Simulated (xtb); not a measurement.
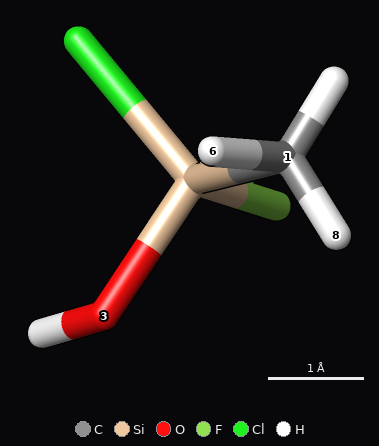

Figure 1. The structure as given in the input (stick view, seen at a tilt; atoms are numbered from 1 in the order of the input). Bond lengths as drawn: Cl–Si 1.99 Å, C–H 0.94 to 1.24 Å, C–Si 1.80 Å, F–Si 1.56 Å, H–O 0.96 Å and O–Si 1.73 Å.

# CH4ClFOSi: geometry relaxation (part 1 of 3)

System: CH4ClFOSi, SMILES C[Si](O)(F)Cl.
Method: GFN2-xTB (xtb 6.7.1).

The input (input.xyz)
```
9
CH4ClFOSi
C     -1.10246    -0.19754     0.61990
Si     0.52201     0.26146     0.00685
O      1.05532    -0.91344    -1.14996
F      1.61127     0.21659     1.12647
Cl     0.74588     2.06595    -0.81172
H     -1.83427    -0.26444    -0.37361
H     -1.40327     0.46429     1.22273
H     -1.19752    -1.17850     0.91630
H      1.87156    -0.72905    -1.62078
```

File xcontrol
```
$opt
   engine=rf
$end
```

Machine: 1 thread of Intel Xeon @ 2.50GHz (Skylake/Cascade Lake), 189 GiB of memory available, shared host.

Launch command:
```bash
xtb input.xyz --input xcontrol --chrg 0 --opt tight --parallel 1 > xtb.out 2> xtb.err
```

Output
```
* xtb version 6.7.1
   ID    Z sym.   atoms
    1    6 C      1
    2   14 Si     2
    3    8 O      3
    4    9 F      4
    5   17 Cl     5
    6    1 H      6-9

           -------------------------------------------------
          |                Calculation Setup                |
           -------------------------------------------------

          program call               : xtb input.xyz --input xcontrol --chrg 0 --opt tight --parallel 1
          coordinate file            : input.xyz
          omp threads                :                     1

           -------------------------------------------------
          |                 G F N 2 - x T B                 |
           -------------------------------------------------

      * Hamiltonian:
        H0-scaling (s, p, d)           1.850000    2.230000    2.230000
        zeta-weighting                 0.500000
      * Dispersion:
        s8                             2.700000
        a1                             0.520000
        a2                             5.000000
        s9                             5.000000
      * Repulsion:
        kExp                           1.500000    1.000000
        rExp                           1.000000
      * Coulomb:
        alpha                          2.000000
        third order                    shell-resolved
        anisotropic                    true
        a3                             3.000000
        a5                             4.000000
        cn-shift                       1.200000
        cn-exp                         4.000000
        max-rad                        5.000000

          ...................................................
          :                      SETUP                      :
          :.................................................:
          :  # basis functions                  36          :
          :  # atomic orbitals                  34          :
          :  # shells                           16          :
          :  # electrons                        32          :
          :  max. iterations                   250          :
          :  Hamiltonian                  GFN2-xTB          :
          :  restarted?                      false          :
          :  GBSA solvation                  false          :
          :  PC potential                    false          :
          :  electronic temp.          300.0000000     K    :
          :  accuracy                    1.0000000          :
          :  -> integral cutoff          0.2500000E+02      :
          :  -> integral neglect         0.1000000E-07      :
          :  -> SCF convergence          0.1000000E-05 Eh   :
          :  -> wf. convergence          0.1000000E-03 e    :
          :  Broyden damping             0.4000000          :
          :  net charge                          0          :
          :  unpaired electrons                  0          :
          ...................................................

 iter      E             dE          RMSdq      gap      omega  full diag
   1    -19.4311654 -0.194312E+02  0.589E+00    8.87       0.0  T
   2    -19.5042225 -0.730571E-01  0.294E+00    7.51       1.0  T
   3    -19.5072936 -0.307117E-02  0.164E+00    8.08       1.0  T
   4    -19.5161045 -0.881090E-02  0.725E-01    7.45       1.0  T
   5    -19.5174253 -0.132075E-02  0.381E-01    7.77       1.0  T
   6    -19.5181954 -0.770135E-03  0.101E-01    7.66       1.0  T
   7    -19.5181852  0.101742E-04  0.782E-02    7.68       1.0  T
   8    -19.5182044 -0.191335E-04  0.431E-02    7.67       1.0  T
   9    -19.5182074 -0.304345E-05  0.332E-02    7.64       1.0  T
  10    -19.5182146 -0.716347E-05  0.669E-03    7.65       5.0  T
  11    -19.5182147 -0.102670E-06  0.340E-03    7.65       9.8  T
  12    -19.5182147  0.709221E-08  0.303E-03    7.65      11.0  T
  13    -19.5182147 -0.494770E-07  0.117E-03    7.65      28.5  T
  14    -19.5182147 -0.892914E-08  0.182E-04    7.65     182.7  T
  15    -19.5182147  0.617923E-09  0.332E-04    7.65     100.3  T

   *** convergence criteria satisfied after 15 iterations ***

         #    Occupation            Energy/Eh            Energy/eV
      -------------------------------------------------------------
         1        2.0000           -1.0601494             -28.8481
       ...           ...                  ...                  ...
        10        2.0000           -0.5053007             -13.7499
        11        2.0000           -0.4836296             -13.1602
        12        2.0000           -0.4731203             -12.8743
        13        2.0000           -0.4723543             -12.8534
        14        2.0000           -0.4533776             -12.3370
        15        2.0000           -0.4417448             -12.0205
        16        2.0000           -0.4393622             -11.9557 (HOMO)
        17                         -0.1582180              -4.3053 (LUMO)
        18                         -0.1503915              -4.0924
        19                         -0.0979040              -2.6641
        20                         -0.0374551              -1.0192
        21                         -0.0107617              -0.2928
       ...                                ...                  ...
        34                          1.0300016              28.0278
      -------------------------------------------------------------
                  HL-Gap            0.2811441 Eh            7.6503 eV
             Fermi-level           -0.2987901 Eh           -8.1305 eV

 SCC (total)                   0 d,  0 h,  0 min,  0.020 sec
 SCC setup                      ...        0 min,  0.000 sec (  0.799%)
 Dispersion                     ...        0 min,  0.000 sec (  0.337%)
 classical contributions        ...        0 min,  0.000 sec (  0.139%)
 integral evaluation            ...        0 min,  0.005 sec ( 26.558%)
 iterations                     ...        0 min,  0.011 sec ( 52.136%)
 molecular gradient             ...        0 min,  0.004 sec ( 18.943%)
 printout                       ...        0 min,  0.000 sec (  0.911%)

         :::::::::::::::::::::::::::::::::::::::::::::::::::::
         ::                     SUMMARY                     ::
         :::::::::::::::::::::::::::::::::::::::::::::::::::::
         :: total energy             -19.363288241597 Eh    ::
         :: gradient norm              0.246053815805 Eh/a0 ::
         :: HOMO-LUMO gap              7.650321716253 eV    ::
         ::.................................................::
         :: SCC energy               -19.518209912883 Eh    ::
         :: -> isotropic ES            0.060717551395 Eh    ::
         :: -> anisotropic ES          0.000364189284 Eh    ::
         :: -> anisotropic XC          0.000044508446 Eh    ::
         :: -> dispersion             -0.005590546809 Eh    ::
         :: repulsion energy           0.154921671286 Eh    ::
         :: add. restraining           0.000000000000 Eh    ::
         :: total charge               0.000000000000 e     ::
         :::::::::::::::::::::::::::::::::::::::::::::::::::::

      -----------------------------------------------------------
     |                   =====================                   |
     |                        A N C O P T                        |
     |                   =====================                   |
     |               Approximate Normal Coordinate               |
     |                Rational Function Optimizer                |
      -----------------------------------------------------------
      -----------------------------------------------------------
     |                   =====================                   |
     |                        A N C O P T                        |
     |                   =====================                   |
     |               Approximate Normal Coordinate               |
     |                Rational Function Optimizer                |
      -----------------------------------------------------------

          ...................................................
          :                      SETUP                      :
          :.................................................:
          :   optimization level             tight          :
          :   max. optcycles                   200          :
          :   ANC micro-cycles                  20          :
          :   degrees of freedom                21          :
          :.................................................:
          :   RF solver                   davidson          :
          :   write xtbopt.log                true          :
          :   linear?                        false          :
          :   energy convergence         0.1000000E-05 Eh   :
          :   grad. convergence          0.8000000E-03 Eh/α :
          :   maxmium RF displ.          1.0000000          :
          :   Hlow (freq-cutoff)         0.1000000E-01      :
          :   Hmax (freq-cutoff)         5.0000000          :
          :   S6 in model hess.         20.0000000          :
          ...................................................

generating ANC from exact Hessian ...
Using Lindh-Hessian (1995)
 Shifting diagonal of input Hessian by    0.0000000000000000
 Lowest  eigenvalues of input Hessian
    0.000000    0.000000    0.000000    0.000000    0.000000    0.000000
    0.012244    0.012713    0.015653    0.019735    0.042324    0.048232
    0.062339    0.087035    0.100479    0.116379    0.126311    0.173681
 Highest eigenvalues
    0.826277    0.980038    1.297926    1.465407    1.594554    1.918538

........................................................................
.............................. CYCLE    1 ..............................
........................................................................

 iter      E             dE          RMSdq      gap      omega  full diag
   1    -19.5182147 -0.195182E+02  0.749E-05    7.65       0.0  T
   2    -19.5182147 -0.203109E-10  0.292E-05    7.65    1141.6  T
   3    -19.5182147 -0.107896E-10  0.180E-05    7.65    1847.6  T
     SCC iter.                  ...        0 min,  0.003 sec
     gradient                   ...        0 min,  0.005 sec
 * total energy  :   -19.3632882 Eh     change       -0.7126424E-09 Eh
   gradient norm :     0.2460547 Eh/α   predicted     0.0000000E+00 (-100.00%)
   displ. norm   :     0.2684755 α      lambda       -0.5468570E-01
   maximum displ.:     0.1358677 α      in ANC's #16, #17, #20, ...

........................................................................
.............................. CYCLE    2 ..............................
........................................................................

 iter      E             dE          RMSdq      gap      omega  full diag
   1    -19.5161672 -0.195162E+02  0.569E-01    7.69       0.0  T
   2    -19.5164183 -0.251082E-03  0.337E-01    7.71       1.0  T
   3    -19.5164339 -0.155868E-04  0.223E-01    7.67       1.0  T
   4    -19.5164229  0.109851E-04  0.108E-01    7.72       1.0  T
   5    -19.5164718 -0.489534E-04  0.558E-02    7.69       1.0  T
   6    -19.5164762 -0.435408E-05  0.181E-02    7.70       1.8  T
   7    -19.5164765 -0.281016E-06  0.128E-02    7.70       2.6  T
   8    -19.5164770 -0.552430E-06  0.725E-03    7.70       4.6  T
   9    -19.5164771 -0.350877E-07  0.223E-03    7.70      15.0  T
  10    -19.5164771 -0.109916E-07  0.120E-03    7.70      27.8  T
  11    -19.5164771 -0.333083E-08  0.843E-04    7.70      39.5  T
  12    -19.5164771 -0.157746E-08  0.246E-04    7.70     135.7  T
     SCC iter.                  ...        0 min,  0.009 sec
     gradient                   ...        0 min,  0.005 sec
 * total energy  :   -19.3980408 Eh     change       -0.3475254E-01 Eh
   gradient norm :     0.0873921 Eh/α   predicted    -0.2931369E-01 ( -15.65%)
   displ. norm   :     0.1753751 α      lambda       -0.1207514E-01
   maximum displ.:     0.0821961 α      in ANC's #17, #16, #8, ...

........................................................................
.............................. CYCLE    3 ..............................
........................................................................

 iter      E             dE          RMSdq      gap      omega  full diag
   1    -19.5223195 -0.195223E+02  0.365E-01    7.77       0.0  T
   2    -19.5225119 -0.192364E-03  0.231E-01    7.75       1.0  T
   3    -19.5225226 -0.106869E-04  0.165E-01    7.75       1.0  T
   4    -19.5225227 -0.101561E-06  0.455E-02    7.75       1.0  T
   5    -19.5225266 -0.390457E-05  0.262E-02    7.74       1.3  T
   6    -19.5225273 -0.704217E-06  0.157E-02    7.75       2.1  T
   7    -19.5225277 -0.457561E-06  0.691E-03    7.74       4.8  T
   8    -19.5225278 -0.120605E-06  0.384E-03    7.75       8.7  T
   9    -19.5225279 -0.234420E-07  0.108E-03    7.75      30.9  T
  10    -19.5225279 -0.233678E-08  0.546E-04    7.75      61.1  T
  11    -19.5225279 -0.539423E-09  0.457E-04    7.75      72.9  T
     SCC iter.                  ...        0 min,  0.008 sec
     gradient                   ...        0 min,  0.005 sec
 * total energy  :   -19.4043818 Eh     change       -0.6340995E-02 Eh
   gradient norm :     0.0284338 Eh/α   predicted    -0.6223263E-02 (  -1.86%)
   displ. norm   :     0.1087078 α      lambda       -0.1445989E-02
   maximum displ.:     0.0681964 α      in ANC's #4, #12, #1, ...

........................................................................
.............................. CYCLE    4 ..............................
........................................................................

 iter      E             dE          RMSdq      gap      omega  full diag
   1    -19.5194722 -0.195195E+02  0.195E-01    7.77       0.0  T
   2    -19.5194929 -0.206301E-04  0.122E-01    7.77       1.0  T
   3    -19.5194945 -0.160765E-05  0.771E-02    7.77       1.0  T
   4    -19.5194931  0.141374E-05  0.202E-02    7.77       1.7  T
   5    -19.5194947 -0.164620E-05  0.126E-02    7.77       2.6  T
   6    -19.5194952 -0.515435E-06  0.562E-03    7.77       5.9  T
   7    -19.5194953 -0.239969E-07  0.178E-03    7.77      18.8  T
   8    -19.5194953 -0.509867E-08  0.107E-03    7.77      31.0  T
   9    -19.5194953 -0.316726E-08  0.380E-04    7.77      87.7  T
  10    -19.5194953 -0.322391E-09  0.146E-04    7.77     229.0  T
     SCC iter.                  ...        0 min,  0.007 sec
     gradient                   ...        0 min,  0.005 sec
 * total energy  :   -19.4051850 Eh     change       -0.8031844E-03 Eh
   gradient norm :     0.0109256 Eh/α   predicted    -0.7315405E-03 (  -8.92%)
   displ. norm   :     0.0660404 α      lambda       -0.3717192E-03
   maximum displ.:     0.0320152 α      in ANC's #3, #9, #7, ...
```

Run time: the xtb run behind this (9 atoms in its input) took 0.29 s of wall time on one thread of Intel Xeon at 2.5 GHz (Skylake/Cascade Lake). The machine was shared with other jobs.
